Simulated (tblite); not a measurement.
# GFN2-xTB run of GaBNH4F (SMILES B[NH][GaH][F])

What is the vertical singlet–triplet gap of GaBNH4F at GFN2-xTB? 

The calculation is run with tblite 0.8.0.

33 further runs of the same task are left out: 33 set aside as unsound or not needed.

## (1) The structure to begin with

GaBNH4F: 8 atoms, total charge 0, spin state singlet. SMILES: `B[NH][GaH][F]`. The shape comes from GFN2-xTB, which is rough for such elements, and wasn't checked as a minimum. This is one conformer, not always the lowest.

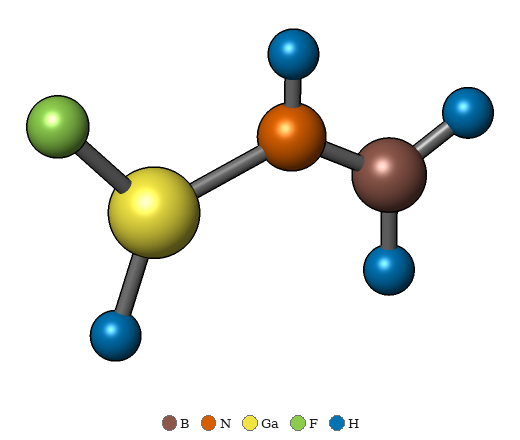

The structure, seen from a chosen angle (boron brown, nitrogen orange, gallium yellow, fluorine green, hydrogen blue).

## (2) Energy and forces at GFN2-xTB

start.xyz reads:

```xyz
8
start geometry
B      0.506800     1.389180    -0.343780
N      0.140200     0.289630     0.439490
Ga    -0.528370    -1.377150    -0.059390
F     -0.833780    -2.420840     1.304860
H      0.397610     1.303040    -1.508520
H      0.909720     2.361340     0.171870
H      0.241200     0.384070     1.448530
H     -0.833390    -1.929270    -1.453050
```

job.py reads:

```python
import json
import numpy as np
from tblite.interface import Calculator
from tblite.interface import symbols_to_numbers

symbols = list(map(str, np.loadtxt("start.xyz", skiprows=2, usecols=0, dtype=str, ndmin=1)))
numbers = np.array(symbols_to_numbers(symbols))
positions = np.loadtxt("start.xyz", skiprows=2, usecols=(1, 2, 3), ndmin=2) / 0.529177210903

tb = Calculator("GFN2-xTB", numbers, positions, charge=0, uhf=0)
tb.set("accuracy", 0.1)
tb.add("spin-polarization", 1.0)
res = tb.singlepoint()

print(f"E(total): {res.get('energy') * 27.211386:.8f} eV")
eps = np.atleast_2d(res.get("orbital-energies")) * 27.211386
occ = np.atleast_2d(res.get("orbital-occupations"))
filled = occ.sum(axis=0) if eps.shape[0] == 1 else occ[0]
homo = np.nonzero(filled > 0.5)[0].max()
print(f"HOMO {eps[0, homo]:.4f} eV")
if homo + 1 < eps.shape[1]:
    print(f"LUMO {eps[0, homo + 1]:.4f} eV, gap {eps[0, homo + 1] - eps[0, homo]:.4f} eV")
mu = res.get("dipole") * 2.541746
print(f"dipole: {np.linalg.norm(mu):.4f} D, components " + " ".join(f"{c:.4f}" for c in mu))
q = res.get("charges")
g = res.get("gradient")
print("atom     charge      dE/dx        dE/dy        dE/dz   (Eh/bohr)")
for i, s in enumerate(symbols):
    print(f"{s:<2}{i + 1:<3} {q[i]:9.4f} {g[i, 0]:12.7f} {g[i, 1]:12.7f} {g[i, 2]:12.7f}")
print(f"gradient norm {np.linalg.norm(g):.6f} Eh/bohr")
out = {k: np.asarray(res.get(k)).tolist() for k in ("energy", "gradient", "charges", "dipole", "orbital-energies", "orbital-occupations")}
out.update(symbols=symbols, positions=(positions * 0.529177210903).tolist())
json.dump(out, open("results.json", "w"))
```

On the command line:

```bash
$ python job.py
```

Log:

```text
------------------------------------------------------------
  cycle        total energy    energy error   density error
------------------------------------------------------------
      1     -11.97440326451  -1.2049207E+01   3.9709332E-01
      2     -12.20184829098  -2.2744503E-01   2.3878219E-01
      3     -12.19926746710   2.5808239E-03   1.0997102E-01
      4     -12.21120152720  -1.1934060E-02   2.9990281E-02
      5     -12.21850564596  -7.3041188E-03   1.8566376E-02
      6     -12.21900801923  -5.0237328E-04   8.2558797E-03
      7     -12.21906605392  -5.8034686E-05   2.6006511E-03
      8     -12.21907095008  -4.8961604E-06   4.4838187E-04
      9     -12.21907154860  -5.9852162E-07   2.0160949E-04
     10     -12.21907164183  -9.3223415E-08   1.3948389E-04
     11     -12.21907168816  -4.6337757E-08   9.4814068E-06
     12     -12.21907168846  -2.9280756E-10   5.1491972E-06
     13     -12.21907168862  -1.5992363E-10   1.5314761E-06
------------------------------------------------------------

 total:                                   0.015 sec
E(total): -332.49787628 eV
HOMO -11.3083 eV
LUMO -7.3440 eV, gap 3.9644 eV
dipole: 1.3487 D, components 0.1927 0.7152 -1.1271
atom     charge      dE/dx        dE/dy        dE/dz   (Eh/bohr)
B 1      0.2460    0.0000325    0.0000131    0.0000483
N 2     -0.2876    0.0000615    0.0000105    0.0000563
Ga3      0.2477   -0.0000025    0.0000127   -0.0000168
F 4     -0.2690   -0.0000039   -0.0000248    0.0000261
H 5     -0.0917   -0.0000225   -0.0000097   -0.0000403
H 6     -0.0916   -0.0000130    0.0000009   -0.0000094
H 7      0.2036   -0.0000439   -0.0000058   -0.0000535
H 8      0.0428   -0.0000083    0.0000031   -0.0000108
gradient norm 0.000141 Eh/bohr
```

It took 0.49 s on 1 thread of Intel Xeon at 2.50GHz (Skylake/Cascade Lake), shared host.

## (3) The triplet at the same level

Changes to start.xyz since step 2:

```diff
@@ -1,3 +1,3 @@
 8
-start geometry
+
 B      0.506800     1.389180    -0.343780
```

calc.py reads:

```python
import json
import numpy as np
from tblite.interface import Calculator
from tblite.interface import symbols_to_numbers

symbols = list(map(str, np.loadtxt("start.xyz", skiprows=2, usecols=0, dtype=str, ndmin=1)))
numbers = np.array(symbols_to_numbers(symbols))
positions = np.loadtxt("start.xyz", skiprows=2, usecols=(1, 2, 3), ndmin=2) / 0.529177210903

calculator = Calculator("GFN2-xTB", numbers, positions, charge=0, uhf=2)
calculator.set("verbosity", 0)
calculator.set("accuracy", 0.1)
calculator.add("spin-polarization", 1.0)
wfn = calculator.singlepoint()

print(f"Energy: {wfn.get('energy') * 627.5095:.8f} kcal/mol")
eps = np.atleast_2d(wfn.get("orbital-energies")) * 27.211386
occ = np.atleast_2d(wfn.get("orbital-occupations"))
filled = occ.sum(axis=0) if eps.shape[0] == 1 else occ[0]
homo = np.nonzero(filled > 0.5)[0].max()
print("  MO   occupation   energy/eV")
for i in range(max(0, homo - 4), min(eps.shape[1], homo + 5)):
    print(f"{i + 1:4d} {filled[i]:10.4f} {eps[0, i]:12.4f}")
mu = wfn.get("dipole") * 2.541746
print(f"dipole: {np.linalg.norm(mu):.4f} D, components " + " ".join(f"{c:.4f}" for c in mu))
q = wfn.get("charges")
g = wfn.get("gradient")
print("atom     charge      dE/dx        dE/dy        dE/dz   (Eh/bohr)")
for i, s in enumerate(symbols):
    print(f"{s:<2}{i + 1:<3} {q[i]:9.4f} {g[i, 0]:12.7f} {g[i, 1]:12.7f} {g[i, 2]:12.7f}")
print(f"gradient norm {np.linalg.norm(g):.6f} Eh/bohr")
out = {k: np.asarray(wfn.get(k)).tolist() for k in ("energy", "gradient", "charges", "dipole", "orbital-energies", "orbital-occupations")}
out.update(symbols=symbols, positions=(positions * 0.529177210903).tolist())
json.dump(out, open("results.json", "w"))
```

On the command line:

```bash
$ python calc.py
```

Log:

```text
Energy: -7564.96888408 kcal/mol
  MO   occupation   energy/eV
   8     1.0000     -12.5794
   9     1.0000     -12.5433
  10     1.0000     -12.5314
  11     1.0000     -12.1676
  12     0.9980      -6.9891
  13     0.0020      -6.6683
  14     0.0000      -4.1685
  15     0.0000      -1.6585
  16     0.0000      -0.0357
dipole: 4.8699 D, components 1.4755 4.2217 -1.9277
atom     charge      dE/dx        dE/dy        dE/dz   (Eh/bohr)
B 1      0.2372    0.0107512    0.0305762   -0.0130352
N 2     -0.2717   -0.0331292   -0.0860444   -0.0043537
Ga3      0.1089    0.0013995    0.0080213   -0.0253920
F 4     -0.2969    0.0058756    0.0193771   -0.0217803
H 5     -0.0247   -0.0018366   -0.0047455    0.0001022
H 6     -0.0004   -0.0009507   -0.0026113   -0.0001148
H 7      0.2060    0.0026646    0.0064660    0.0029687
H 8      0.0415    0.0152257    0.0289607    0.0616051
gradient norm 0.127644 Eh/bohr
```

Run time: 0.52 s. Hardware: 1 thread of Intel Xeon at 2.50GHz (Skylake/Cascade Lake), shared host.

## (4) What came out

At GFN2-xTB:

| quantity | value |
| --- | --- |
| singlet: total energy | -12.21907 Eh |
| singlet: dipole moment | 1.35 D |
| singlet: HOMO energy | -11.31 eV |
| singlet: LUMO energy | -7.34 eV |
| singlet: HOMO–LUMO gap | 3.96 eV |
| singlet: largest force on an atom | 0.004 eV/Å |
| triplet: total energy | -12.05554 Eh |
| triplet: dipole moment | 4.87 D |
| triplet: HOMO energy (as the program lists it) | -6.99 eV |
| triplet: LUMO energy (as the program lists it) | -6.67 eV |
| triplet: largest force on an atom | 4.746 eV/Å |
| vertical energy of the triplet above the singlet | 4.450 eV |

In words: At this shape the triplet lies 4.45 eV (103 kcal/mol) above the singlet. Mulliken charges (singlet) run from -0.29 on N2 to +0.25 on Ga3. Mulliken charges (triplet) run from -0.30 on F4 to +0.24 on B1.
